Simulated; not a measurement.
# Travelling and decaying states in BaGa₂GeSe₃S₃

BaGa₂GeSe₃S₃ in the triclinic space group P1, with a = 6.474 Å, b = 6.529 Å, c = 6.647 Å, α = 99.7°, β = 103.6° and γ = 99.8°. The states were computed for this cell by PBE. Shown are waves along the normal of the (001) plane, without any component across it: on the right those that travel, on the left how fast the others decay. Energies count from the highest filled level.

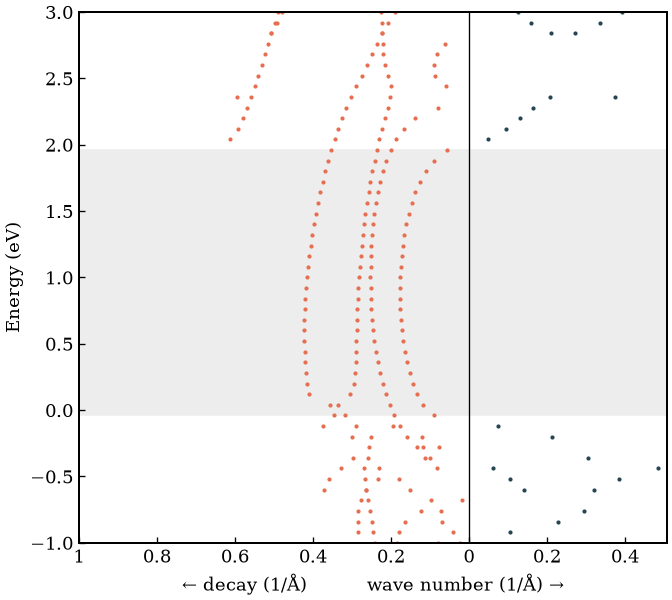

In the shaded range no wave travels along this direction; there every state dies off. The slowest one falls off by a factor e over 5.6 Å where it decays the fastest, 1.0 eV above the lower edge of that range. The chance to tunnel goes with the square of the amplitude: a layer 2.0 nm thick passes of the order of exp(−2 × 0.18 × 20) = 0.0008 of the waves at that energy. PBE makes the gap too small as a rule, and with it the decay. The structure is taken as given: this run doesn't tell whether it is the form that the compound takes at room conditions.

Run time: 3.4 min on 2 threads of Arm Neoverse V1, shared host (SCF and transmission, PBE, BaGa2GeSe3S3, 10 atoms, k-mesh 4×4×4, cutoff 420 eV).
